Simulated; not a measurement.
**Run report: GaPH₄Cl₂O, geometry relaxation**

System: GaPH₄Cl₂O.
Method: RHF/def2-SVP.

The input holds or restrains some coordinates. It belongs to a series of runs on one base structure; here: pulled along the bonds that form and break, towards end B. Figures and captions count atoms from 1; the log counts them from 0 in places.

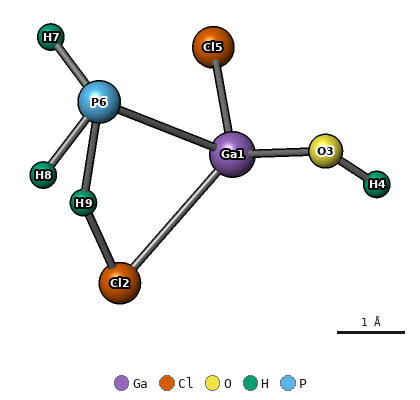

The starting structure (ball-and-stick view, seen at a tilt; atoms are numbered from 1 in the order of the input). Sticks mark near contacts. Bond lengths as drawn: Cl–Ga 2.24 to 2.59 Å, Cl–H 1.55 Å, Ga–O 1.79 Å, Ga–P 2.59 Å, H–O 1.01 Å and H–P 1.42 to 1.61 Å.

## Input
```yaml
crystal:
  periodic: [false, false, false]
  atoms:
    - { symbol: Ga, position_ang: [0.0, 0.0, 0.0] }
    - { symbol: Cl, position_ang: [0.0, 0.0, 2.59] }
    - { symbol: O, position_ang: [1.5501, 0.0, -0.895] }
    - { symbol: H, position_ang: [1.85, -0.9519, -1.0499] }
    - { symbol: Cl, position_ang: [-1.9398, 0.0, -1.12] }
    - { symbol: P, position_ang: [-0.3239, 2.4364, 0.8167] }
    - { symbol: H, position_ang: [-1.6437, 2.8657, 0.5159] }
    - { symbol: H, position_ang: [-0.1153, 2.4977, 2.2199] }
    - { symbol: H, position_ang: [-0.1931, 1.4527, 2.0875] }
basis:
  gaussian: { orbitals: def2-SVP }
hamiltonian:
  xc: hf
relax:
  f_tol: 0.15
  max_steps: 25
  restrain:
    - { distance: [0, 5], at: 2.29, k: 30.0 }
    - { distance: [8, 1], at: 1.37, k: 30.0 }
    - { distance: [0, 1], at: 3.44, k: 30.0 }
    - { distance: [8, 5], at: 2.62, k: 30.0 }
```

Run as:
```bash
dft run input.yaml --threads 2 --pin off --max-ram 3072MiB --backend cpu --events-out ev --progress --plain --runs-dir out
```

## The program's output
```
The last accepted step is kept in [file] (removed where the run ends without a failure and the disk answers)
Engine: dft, aarch64-unknown-linux-gnu
Functional definition: HF
  exchange = exact_x
  correlation = 0
1206 factors; integrals over basis functions are off by at most 3.5e-4 eV
mean field evaluation 1: about -88690.5950 eV, gradient 3.9e1 eV
mean field evaluation 2: about -88690.5981 eV, gradient 3.9e1 eV
mean field evaluation 4: about -88694.2815 eV, gradient 3.5e0 eV
mean field evaluation 8: about -88694.3394 eV, gradient 2.0e-3 eV
mean field -88694.33935429 eV, -3259.4568520875 hartree, gradient 1.5e-5 eV, S^2 0.000000; 0 other end points of the search recorded, 0 dependent functions left out
the calculation of the forces begins
reference -88694.33935429 eV, -3259.4568520875 hartree; 46, 46 occupied and 74, 74 virtual orbitals, 1206 factors
relax step   1: F+E_penalty+E_count = -88694.33935429 eV  Δ(F+E_penalty+E_count) = +0.000e0 eV  max|allowed force component| = 3.975e0 eV/Å  E_restraint = 27.89918446 eV  max|allowed force component, restraints' pulls added| = 2.997e1 eV/Å  Δτ_max = 0.0000 Å  (31 SCF iters, accepted)
  distance Ga 0 - P 5 = 2.5900 Å
  distance H 8 - Cl 1 = 1.5492 Å
  distance Ga 0 - Cl 1 = 2.5900 Å
  distance H 8 - P 5 = 1.6124 Å
these checks for a lower state are left out or cut short: starts, cluster_reference, orbital_swaps, neighbouring_geometries, increment
1206 factors; integrals over basis functions are off by at most 6.2e-4 eV
mean field evaluation 16: about -88695.3253 eV, gradient 2.8e-5 eV
mean field -88695.32532254 eV, -3259.4930857524 hartree, gradient 2.5e-5 eV, S^2 0.000000; 0 other end points of the search recorded, 0 dependent functions left out
[... from here on the field's lines of each further geometry are left out, up to the last ...]
relax step   2: F+E_penalty+E_count = -88695.32532254 eV  Δ(F+E_penalty+E_count) = -9.860e-1 eV  max|allowed force component| = 3.094e0 eV/Å  E_restraint = 11.85541280 eV  max|allowed force component, restraints' pulls added| = 1.792e1 eV/Å  Δτ_max = 0.1949 Å  (32 SCF iters, accepted)
relax step   3: F+E_penalty+E_count = -88695.99428391 eV  Δ(F+E_penalty+E_count) = -6.690e-1 eV  max|allowed force component| = 2.993e0 eV/Å  E_restraint = 3.37017413 eV  max|allowed force component, restraints' pulls added| = 9.020e0 eV/Å  Δτ_max = 0.1948 Å  (34 SCF iters, accepted)
relax step   4: F+E_penalty+E_count = -88696.86895657 eV  Δ(F+E_penalty+E_count) = -8.747e-1 eV  max|allowed force component| = 2.365e0 eV/Å  E_restraint = 0.24844515 eV  max|allowed force component, restraints' pulls added| = 2.370e0 eV/Å  Δτ_max = 0.1946 Å  (32 SCF iters, accepted)
relax step   5: F+E_penalty+E_count = -88697.39460641 eV  Δ(F+E_penalty+E_count) = -5.256e-1 eV  max|allowed force component| = 1.595e0 eV/Å  E_restraint = 0.05302663 eV  max|allowed force component, restraints' pulls added| = 6.265e-1 eV/Å  Δτ_max = 0.1944 Å  (29 SCF iters, accepted)
relax step   6: F+E_penalty+E_count = -88697.47975297 eV  Δ(F+E_penalty+E_count) = -8.515e-2 eV  max|allowed force component| = 1.576e0 eV/Å  E_restraint = 0.04541214 eV  max|allowed force component, restraints' pulls added| = 4.626e-1 eV/Å  Δτ_max = 0.2000 Å  (27 SCF iters, accepted)
relax step   7: F+E_penalty+E_count = -88697.51989614 eV  Δ(F+E_penalty+E_count) = -4.014e-2 eV  max|allowed force component| = 1.752e0 eV/Å  E_restraint = 0.02987372 eV  max|allowed force component, restraints' pulls added| = 5.583e-1 eV/Å  Δτ_max = 0.1932 Å  (27 SCF iters, accepted)
relax step   8: F+E_penalty+E_count = -88697.57336548 eV  Δ(F+E_penalty+E_count) = -5.347e-2 eV  max|allowed force component| = 1.458e0 eV/Å  E_restraint = 0.04349693 eV  max|allowed force component, restraints' pulls added| = 7.742e-1 eV/Å  Δτ_max = 0.1935 Å  (26 SCF iters, accepted)
relax step   9: F+E_penalty+E_count = -88697.61481234 eV  Δ(F+E_penalty+E_count) = -4.145e-2 eV  max|allowed force component| = 1.611e0 eV/Å  E_restraint = 0.03635013 eV  max|allowed force component, restraints' pulls added| = 2.202e-1 eV/Å  Δτ_max = 0.2000 Å  (26 SCF iters, accepted)
the calculation of the forces begins
reference -88697.62578148 eV, -3259.5776260593 hartree; 46, 46 occupied and 74, 74 virtual orbitals, 1206 factors
relax step  10: F+E_penalty+E_count = -88697.62578148 eV  Δ(F+E_penalty+E_count) = -1.097e-2 eV  max|allowed force component| = 1.586e0 eV/Å  E_restraint = 0.03772952 eV  max|allowed force component, restraints' pulls added| = 3.100e-2 eV/Å  Δτ_max = 0.1105 Å  (26 SCF iters, accepted)
```

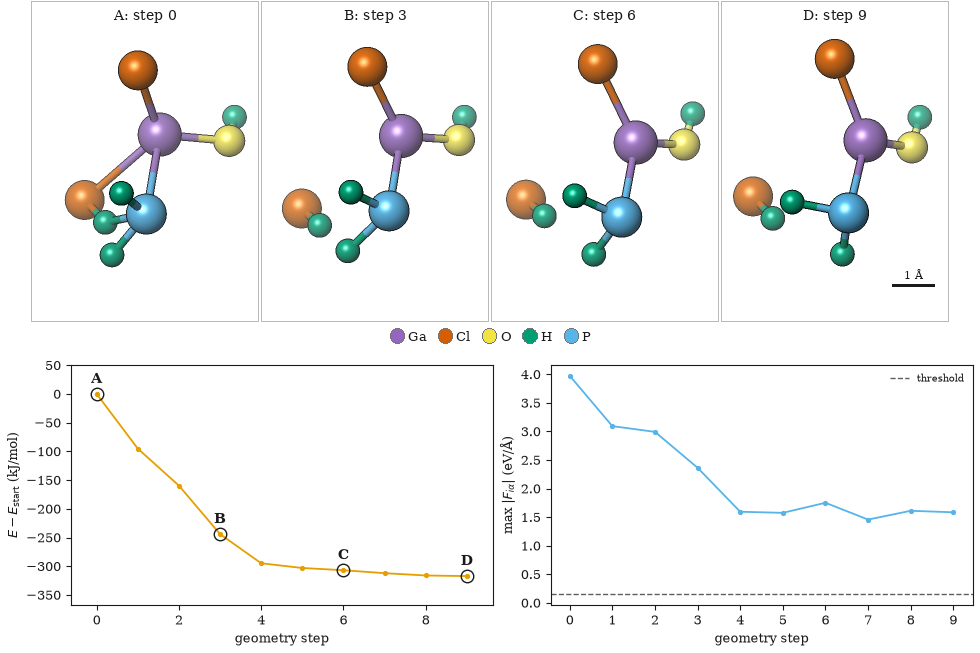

Frames of the restrained relaxation (ball-and-stick view, seen at a tilt) above the curves, on which the letters mark them (the first geometry is step 0 here and step 1 in the log).

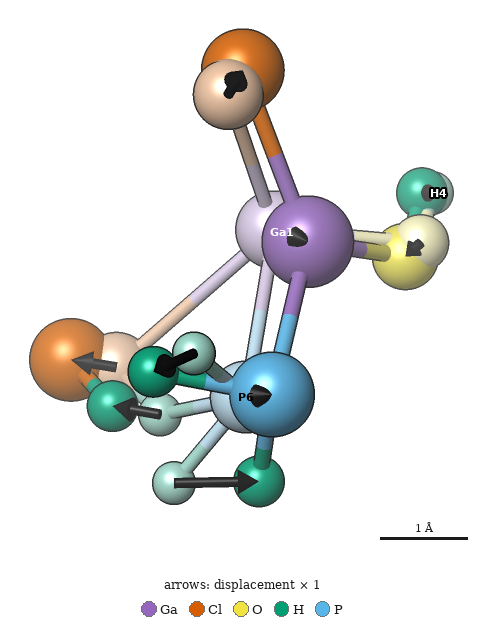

Start (faint) and end (solid) with the displacements as black arrows, at true length (ball-and-stick view, seen at a tilt). The two geometries are laid on each other by the best rigid fit. The energy falls by 317.1 kJ/mol in 9 geometry steps. Largest force component: 4 eV/Å at the start, 1.6 eV/Å at the end. The largest move after the best rigid fit is that of H8, 0.98 Å. Largest moves by element: H 0.98 Å, Ga 0.79 Å, Cl 0.53 Å, P 0.50 Å, O 0.25 Å. Distances before and after: P6–H9 1.612 → 2.634 Å, Ga1–Cl2 2.590 → 3.439 Å, Ga1–P6 2.590 → 2.301 Å, Cl2–H9 1.549 → 1.323 Å. Bonds break: Ga1–Cl2 (2.59 → 3.44 Å), P6–H9 (1.61 → 2.63 Å). Among the angles that change: Cl5–Ga1–P6 92.8° → 121.0°, O3–Ga1–P6 105.4° → 120.7°, Ga1–P6–H7 109.5° → 97.1°. (Atoms are counted from 1 in the order of the input.)

```
  distance Ga 0 - P 5 = 2.3006 Å
  distance H 8 - Cl 1 = 1.3229 Å
  distance Ga 0 - Cl 1 = 3.4389 Å
  distance H 8 - P 5 = 2.6335 Å
1206 factors; integrals over basis functions are off by at most 1.2e-3 eV
mean field -88697.62578148 eV, -3259.5776260593 hartree, gradient 1.6e-5 eV, S^2 0.000000; 1 other end points of the search recorded, 0 dependent functions left out
the calculation of the forces begins
reference -88697.62578148 eV, -3259.5776260593 hartree; 46, 46 occupied and 74, 74 virtual orbitals, 1206 factors
Total energy: -88697.62578148 eV, -3259.5776260593 hartree
Atom 0 at    -0.076450     0.656897    -0.425469 Å, force     0.029546    -0.317112    -0.083849 eV/Å
Atom 1 at    -0.373518    -0.120122     2.911322 Å, force    -0.104484     1.338233    -0.466784 eV/Å
Atom 2 at     1.545047     0.009051    -0.655965 Å, force    -0.010876    -0.015551    -0.016672 eV/Å
Atom 3 at     1.673777    -0.847135    -1.033747 Å, force     0.007004     0.019188     0.001090 eV/Å
Atom 4 at    -1.735891    -0.471777    -1.236053 Å, force     0.030997     0.011789     0.006418 eV/Å
Atom 5 at    -0.385175     2.768462     0.433987 Å, force    -0.057046     0.538407    -0.219990 eV/Å
Atom 6 at    -1.547425     2.484298     1.182001 Å, force     0.008228     0.018265     0.012837 eV/Å
Atom 7 at     0.543573     2.687666     1.492023 Å, force     0.011417    -0.007565     0.001554 eV/Å
Atom 8 at    -0.459637     1.133260     2.497002 Å, force     0.085215    -1.585654     0.765397 eV/Å
Dipole moment:     0.058643     0.174599     0.148134 e Å
```

## Trajectory as extended XYZ (Å, eV, eV/Å), 10 frames, from step=1 to step=10
```
9
Properties=species:S:1:pos:R:3:forces:R:3 step=1 energy=-88694.33935
Ga    0.0000    0.0000    0.0000   -1.0064   2.9800   0.2330
Cl    0.0000    0.0000    2.5900    0.4896  -2.3520  -0.0793
O     1.5501    0.0000   -0.8950    0.1935  -3.9750   0.3721
H     1.8500   -0.9519   -1.0499   -0.5088   2.9897   0.1783
Cl   -1.9398    0.0000   -1.1200    0.8903  -0.8170   0.5976
P    -0.3239    2.4364    0.8167    1.1586   1.6526  -3.3076
H    -1.6437    2.8657    0.5159    0.0403  -0.4965   1.0467
H    -0.1153    2.4977    2.2199   -0.2774   0.9670   0.3226
H    -0.1931    1.4527    2.0875   -0.9797  -0.9488   0.6365
9
Properties=species:S:1:pos:R:3:forces:R:3 step=2 energy=-88695.32532
Ga   -0.0238    0.1065   -0.1326   -0.6752   3.0935   0.4528
Cl    0.0045   -0.0170    2.7647   -0.0125   0.2172  -0.5778
O     1.5635   -0.0201   -0.8985    0.1174  -2.5699   0.2817
H     1.8475   -0.9408   -1.0495   -0.1012   1.5879  -0.0131
Cl   -1.9420   -0.0082   -1.1223   -0.0180  -0.9687  -0.1003
P    -0.3048    2.4864    0.6611    1.4017   0.5090   0.2679
H    -1.6511    2.8633    0.5217   -0.1807  -0.5126   0.4849
H    -0.1223    2.5020    2.1830   -0.4909   0.5818  -1.8237
H    -0.1872    1.3285    2.2376   -0.0406  -1.9382   1.0276
9
Properties=species:S:1:pos:R:3:forces:R:3 step=3 energy=-88695.99428
Ga   -0.0421    0.2267   -0.2437   -0.0853   2.4946   0.4997
Cl    0.0056   -0.0233    2.8943   -0.0728   0.2593  -0.3062
O     1.5682   -0.0401   -0.8965   -0.1207  -1.1043   0.3042
H     1.8474   -0.9340   -1.0503    0.1574   0.2703  -0.1565
Cl   -1.9508   -0.0241   -1.1303   -0.6403  -1.0347  -0.5007
P    -0.2833    2.5193    0.5338    0.9643   0.6276   2.2510
H    -1.6534    2.8541    0.5233   -0.0266  -0.5735   0.0752
H    -0.1306    2.5077    2.1395   -0.2695   0.6039  -2.9932
H    -0.1767    1.2142    2.3949    0.0935  -1.5432   0.8264
9
Properties=species:S:1:pos:R:3:forces:R:3 step=4 energy=-88696.86896
Ga   -0.0517    0.4008   -0.3299    0.2011   0.8922  -0.0464
Cl    0.0122   -0.0892    3.0177   -0.0841   0.3440  -0.2245
O     1.5679   -0.0574   -0.8834   -0.5807  -0.1270   0.4111
H     1.8386   -0.9421   -1.0526    0.0367  -0.2034  -0.1427
Cl   -1.9764   -0.0745   -1.1553   -0.1042  -0.7092  -0.2453
P    -0.2516    2.5791    0.4844    0.2145   1.0656   2.1613
H    -1.6490    2.8220    0.5150    0.2052  -0.4426  -0.1366
H    -0.1290    2.5457    2.0168    0.0373   0.2426  -2.3648
H    -0.1767    1.1162    2.5524    0.0744  -1.0623   0.5878
9
Properties=species:S:1:pos:R:3:forces:R:3 step=5 energy=-88697.39461
Ga   -0.0627    0.5943   -0.3448    0.2664  -0.4935  -0.4378
Cl    0.0258   -0.1839    3.0249   -0.2611   1.2004  -0.5435
O     1.5306   -0.0573   -0.7916   -0.4072  -0.2070   0.2067
H     1.7316   -0.9500   -1.0469   -0.2574   0.3645   0.0556
Cl   -1.9232   -0.2205   -1.1695    0.4736  -0.0245   0.1711
P    -0.2085    2.7261    0.5236   -0.5948   0.7746  -0.4751
H    -1.6375    2.7529    0.4981    0.4420   0.0447   0.1068
H    -0.0731    2.6042    1.9117    0.1244  -0.0640   0.0960
H    -0.1988    1.0347    2.5596    0.2142  -1.5951   0.8202
9
Properties=species:S:1:pos:R:3:forces:R:3 step=6 energy=-88697.47975
Ga   -0.0226    0.6280   -0.3504   -0.1921  -0.4280  -0.1945
Cl   -0.1280   -0.1990    3.0003   -0.1561   1.2512  -0.6139
O     1.5463   -0.0342   -0.7881    0.0406  -0.1335   0.0728
H     1.6994   -0.9106   -1.1105   -0.1446   0.1547   0.0355
Cl   -1.8501   -0.3494   -1.0352    0.3129   0.0380   0.0552
P    -0.2126    2.7608    0.5013   -0.3188   0.7619  -0.2770
H    -1.6316    2.7614    0.5851    0.2887  -0.0246   0.1070
H     0.0569    2.6308    1.8774    0.0757  -0.0441  -0.0833
H    -0.2735    1.0128    2.4851    0.0938  -1.5756   0.8981
9
Properties=species:S:1:pos:R:3:forces:R:3 step=7 energy=-88697.51990
Ga   -0.0171    0.6483   -0.3746   -0.3983  -0.3134  -0.0170
Cl   -0.1905   -0.1607    2.9615   -0.3008   1.4404  -0.6480
O     1.5528   -0.0276   -0.7382    0.3721  -0.4674  -0.2422
H     1.6699   -0.8778   -1.1478   -0.1006   0.3707   0.2018
Cl   -1.7862   -0.4373   -1.0259    0.1716   0.0726  -0.0012
P    -0.2336    2.7805    0.4725   -0.2666   0.5933   0.2630
H    -1.6339    2.7114    0.7452    0.4268  -0.0178   0.0422
H     0.2383    2.6113    1.8136   -0.1152   0.0737  -0.5583
H    -0.4154    1.0525    2.4587    0.2110  -1.7520   0.9597
9
Properties=species:S:1:pos:R:3:forces:R:3 step=8 energy=-88697.57337
Ga   -0.0342    0.6517   -0.3888   -0.2774  -0.3409  -0.0699
Cl   -0.2827   -0.1383    2.9507   -0.2269   1.2089  -0.5691
O     1.5527   -0.0021   -0.7325    0.3180  -0.3729  -0.1746
H     1.6804   -0.8579   -1.1236   -0.0838   0.2973   0.1477
Cl   -1.7617   -0.4836   -1.0583    0.1299   0.0927   0.0163
P    -0.2661    2.7842    0.4467   -0.4162   0.5043   0.4677
H    -1.6163    2.6374    0.9231    0.6072   0.0502  -0.1347
H     0.3946    2.6477    1.7130   -0.2051   0.0182  -0.5596
H    -0.4825    1.0615    2.4347    0.1544  -1.4578   0.8763
9
Properties=species:S:1:pos:R:3:forces:R:3 step=9 energy=-88697.61481
Ga   -0.0554    0.6621   -0.4181    0.0737  -0.3224  -0.0891
Cl   -0.3125   -0.1236    2.9191   -0.1960   1.3625  -0.5190
O     1.5530   -0.0030   -0.6920   -0.0295   0.1096   0.0587
H     1.6749   -0.8700   -1.0432   -0.0153  -0.0469  -0.0351
Cl   -1.7439   -0.4501   -1.1797   -0.0263  -0.0390  -0.0319
P    -0.3548    2.7790    0.4362   -0.0784   0.4955  -0.0003
H    -1.5880    2.5374    1.0940    0.1552   0.0034  -0.0701
H     0.4808    2.6535    1.5720   -0.0347   0.0487  -0.1304
H    -0.4699    1.1153    2.4768    0.1512  -1.6114   0.8170
9
Properties=species:S:1:pos:R:3:forces:R:3 step=10 energy=-88697.62578
Ga   -0.0765    0.6569   -0.4255    0.0295  -0.3171  -0.0838
Cl   -0.3735   -0.1201    2.9113   -0.1045   1.3382  -0.4668
O     1.5450    0.0091   -0.6560   -0.0109  -0.0156  -0.0167
H     1.6738   -0.8471   -1.0337    0.0070   0.0192   0.0011
Cl   -1.7359   -0.4718   -1.2361    0.0310   0.0118   0.0064
P    -0.3852    2.7685    0.4340   -0.0570   0.5384  -0.2200
H    -1.5474    2.4843    1.1820    0.0082   0.0183   0.0128
H     0.5436    2.6877    1.4920    0.0114  -0.0076   0.0016
H    -0.4596    1.1333    2.4970    0.0852  -1.5857   0.7654
```

## Results in brief

- outcome: converged under the restraints of the input
- total energy: −88697.6258 eV
- mean-field energy: −88697.6258 eV
- largest force (length of the vector) at the end, held atoms and coordinates included: 1.763 eV/Å
- hardware: 2 threads of Arm Neoverse V1, 24 GiB of memory available, shared host
- wall time: 30 s (CPU time 56 s)
- peak memory: 0.32 GiB
